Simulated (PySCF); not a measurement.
## Run report: CH₅OSi, geometry relaxation

- system: CH₅OSi, multiplicity 2
- method: PBE0-D3(BJ)/def2-SVP geometry optimisation, gas phase (PySCF 2.14.0)

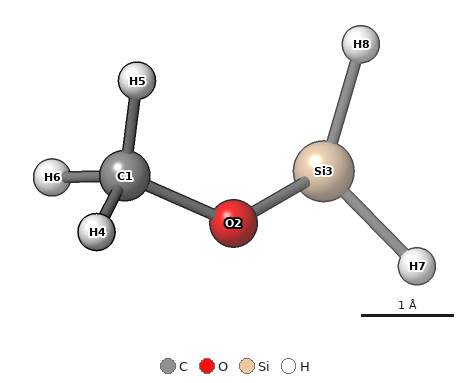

Figure 1. The starting structure (ball-and-stick view, seen at a tilt; atoms are numbered from 1 in the order of the input). Bond lengths as drawn: C–H 1.09 Å, C–O 1.39 Å, H–Si 1.45 to 1.46 Å and O–Si 1.63 Å.

Input:
```
{"job": {"xc": "PBE0", "basis": "def2-SVP", "d3": "d3bj", "grid": 1, "kind": "geom"}, "charge": 0, "multiplicity": 2}
C      1.352202    -0.190837     0.089318
O      0.127738    -0.310386    -0.551890
Si    -1.351630     0.214423    -0.100227
H      2.125395    -0.580856    -0.575443
H      1.576753     0.854223     0.322722
H      1.362809    -0.764287     1.021456
H     -2.116236    -0.250860    -1.237729
H     -1.350823     1.642650     0.204927
```

The first line tells a small driver script what to run in PySCF; the rest is the geometry in Å.

Command:
```bash
OMP_NUM_THREADS=1 python <driver script> task.json out
```

What the program printed:
```
step   0  E = -405.35756440  max force = 0.016533
step   1  E = -405.36186862  max force = 0.003933
step   2  E = -405.36221509  max force = 0.000705
step   3  E = -405.36224141  max force = 0.000323
step   4  E = -405.36224911  max force = 0.000166
optimisation converged
```

Trajectory as extended XYZ (Å, eV, eV/Å), 5 frames, from step=0 to step=4:
```
8
Properties=species:S:1:pos:R:3:forces:R:3 step=0 energy=-11030.34116
C     1.3522   -0.1908    0.0893   -0.2129   0.0113  -0.0378
O     0.1277   -0.3104   -0.5519    0.7101  -0.3505  -0.3714
Si   -1.3516    0.2144   -0.1002   -0.2142  -0.6667   0.7326
H     2.1254   -0.5809   -0.5754    0.3001  -0.0798  -0.0993
H     1.5768    0.8542    0.3227    0.2172   0.3491   0.1119
H     1.3628   -0.7643    1.0215    0.1342  -0.1777   0.3102
H    -2.1162   -0.2509   -1.2377   -0.8379   0.0641  -0.6331
H    -1.3508    1.6426    0.2049   -0.0967   0.8501  -0.0131
8
Properties=species:S:1:pos:R:3:forces:R:3 step=1 energy=-11030.45829
C     1.3750   -0.1823    0.1266    0.0666   0.0009   0.0239
O     0.1777   -0.3698   -0.5674   -0.1913  -0.0676  -0.0762
Si   -1.3524    0.1301   -0.1295    0.0816   0.2023  -0.0229
H     2.2031   -0.5460   -0.5032   -0.0281   0.0223   0.0314
H     1.5671    0.8820    0.3597   -0.0344  -0.0115  -0.0078
H     1.3978   -0.7505    1.0750   -0.0183   0.0197  -0.0238
H    -2.2720   -0.1708   -1.2705    0.0832  -0.1259  -0.0193
H    -1.3720    1.6233    0.0880    0.0407  -0.0402   0.0946
8
Properties=species:S:1:pos:R:3:forces:R:3 step=2 energy=-11030.46771
C     1.3629   -0.1784    0.1204    0.0078  -0.0107   0.0100
O     0.1704   -0.3917   -0.5789   -0.0362   0.0088  -0.0047
Si   -1.3452    0.1397   -0.1318    0.0234  -0.0130   0.0068
H     2.2012   -0.5308   -0.5001   -0.0062   0.0069   0.0025
H     1.5326    0.8906    0.3478   -0.0171   0.0003  -0.0050
H     1.3867   -0.7394    1.0723   -0.0025   0.0088  -0.0052
H    -2.2489   -0.1988   -1.2745    0.0179   0.0169   0.0086
H    -1.3356    1.6255    0.1225    0.0130  -0.0182  -0.0130
8
Properties=species:S:1:pos:R:3:forces:R:3 step=3 energy=-11030.46843
C     1.3588   -0.1751    0.1201   -0.0007  -0.0051  -0.0008
O     0.1695   -0.4061   -0.5798    0.0090  -0.0032   0.0054
Si   -1.3420    0.1313   -0.1301   -0.0166  -0.0032  -0.0085
H     2.2022   -0.5171   -0.4984    0.0035   0.0018  -0.0024
H     1.5115    0.8969    0.3443   -0.0042   0.0045  -0.0008
H     1.3883   -0.7324    1.0735    0.0024   0.0003   0.0031
H    -2.2451   -0.1977   -1.2752   -0.0005   0.0088   0.0059
H    -1.3188    1.6164    0.1231    0.0072  -0.0039  -0.0019
8
Properties=species:S:1:pos:R:3:forces:R:3 step=4 energy=-11030.46864
C     1.3562   -0.1731    0.1207   -0.0025  -0.0015  -0.0017
O     0.1681   -0.4199   -0.5763    0.0071  -0.0039   0.0050
Si   -1.3419    0.1258   -0.1310   -0.0086  -0.0025  -0.0001
H     2.2029   -0.5046   -0.4993    0.0020   0.0005  -0.0017
H     1.4947    0.9012    0.3433    0.0013   0.0013   0.0008
H     1.3948   -0.7288    1.0748    0.0022  -0.0005   0.0004
H    -2.2459   -0.1945   -1.2772   -0.0028   0.0025  -0.0031
H    -1.3045    1.6101    0.1227    0.0012   0.0041   0.0003
```

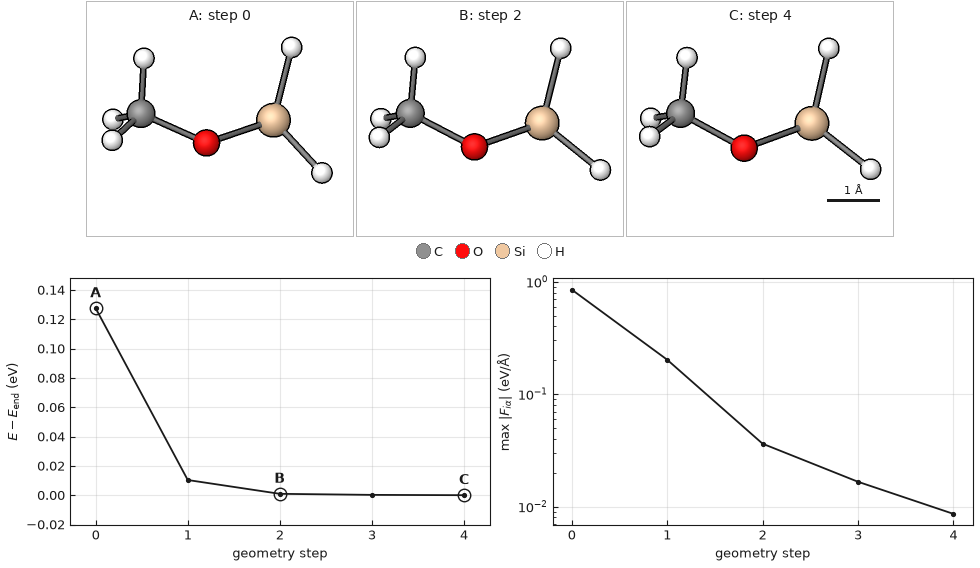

Figure 2. Frames of the relaxation (ball-and-stick view, seen at a tilt) above the curves, on which the letters mark them (steps are counted from 0).

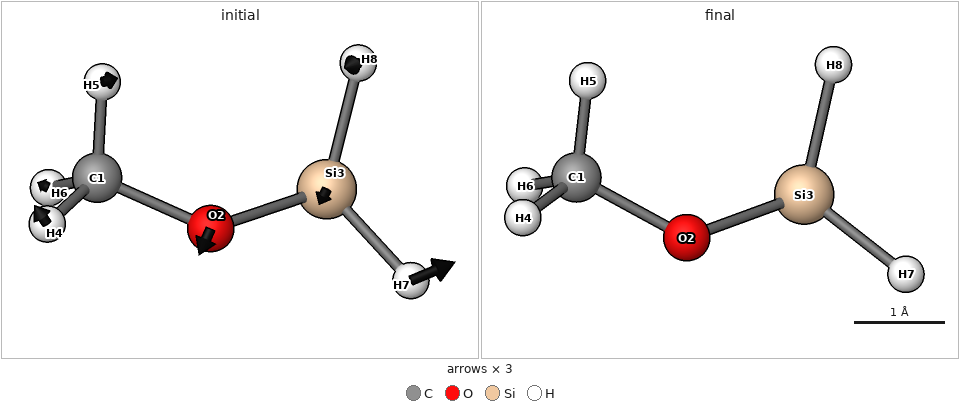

Figure 3. Before (left) and after (right) the relaxation, at one scale (ball-and-stick view, seen at a tilt). The black arrows give the displacements, magnified 3 times. The energy falls by 0.127 eV in 4 geometry steps. The largest force component goes from 0.85 to 0.0086 eV/Å. The atom that moves furthest after the best rigid fit is H7 (0.19 Å). By element the largest moves are H 0.19 Å, O 0.11 Å, Si 0.07 Å, C 0.01 Å. Among the contacts that change: Si3–H7 1.447 → 1.495 Å, Si3–H8 1.460 → 1.506 Å, O2–Si3 1.633 → 1.666 Å, C1–O2 1.387 → 1.399 Å. Among the angles that change: H7–Si3–H8 118.6° → 110.8°, O2–Si3–H7 99.1° → 105.8°, C1–O2–Si3 130.1° → 125.3°. (Atoms are counted from 1 in the order of the input.)

Key numbers:

```tsv
quantity	value
outcome	converged
total energy	−405.362249 hartree
⟨S²⟩	0.752
dipole moment	1.20 D
point group	C1
hardware	1 CPU thread, shared host
wall time	7.8 s
peak memory	0.44 GiB
```

Hardware used: one thread of AMD EPYC 7B13. The machine was shared with other jobs.
